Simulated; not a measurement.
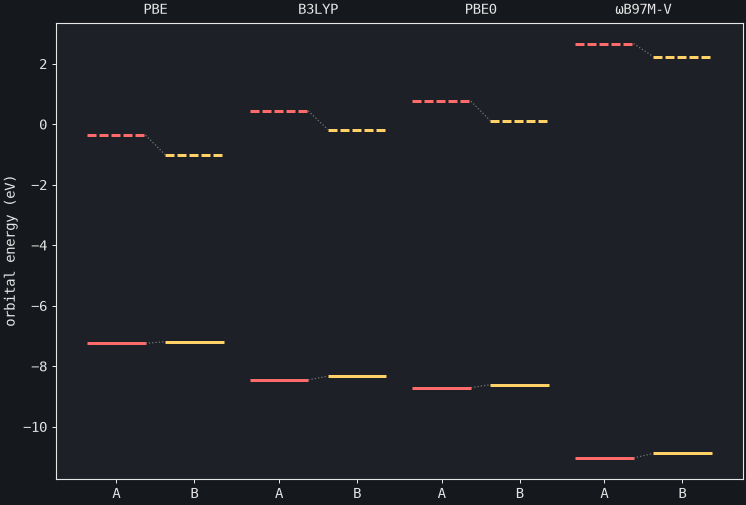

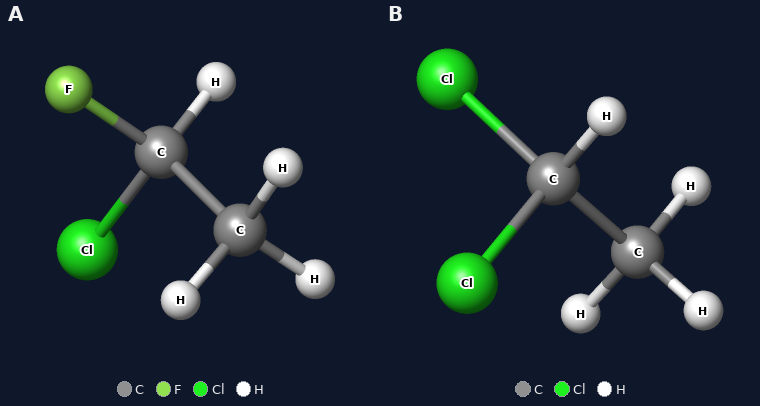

One change: A, C₂H₄ClF (SMILES C[C@H](F)Cl), becomes B, C₂H₄Cl₂ (SMILES CC(Cl)Cl). F on C is replaced by Cl. HOMO (solid) and LUMO (dashed) computed in def2-TZVPP at PBE0-D4/def2-TZVP geometries, both minima by their frequencies, gas phase. Empty levels above zero depend strongly on the basis.

What does the change do to HOMO and LUMO?

PBE: the HOMO rises by 0.05 eV, the LUMO falls by 0.64 eV, and the separation goes from 6.88 to 6.18 eV. B3LYP: the HOMO rises by 0.13 eV, the LUMO falls by 0.61 eV, and the separation goes from 8.90 to 8.16 eV. PBE0: the HOMO rises by 0.10 eV, the LUMO falls by 0.65 eV, and the separation goes from 9.47 to 8.72 eV. ωB97M-V: the HOMO rises by 0.15 eV, the LUMO falls by 0.43 eV, and the separation goes from 13.70 to 13.12 eV.

Do the functionals agree on the effect?

They agree on the direction for both levels; the HOMO shift lies between 0.05 and 0.15 eV and the LUMO shift between −0.65 and −0.43 eV, while the separations themselves differ by up to 6.9 eV between functionals.
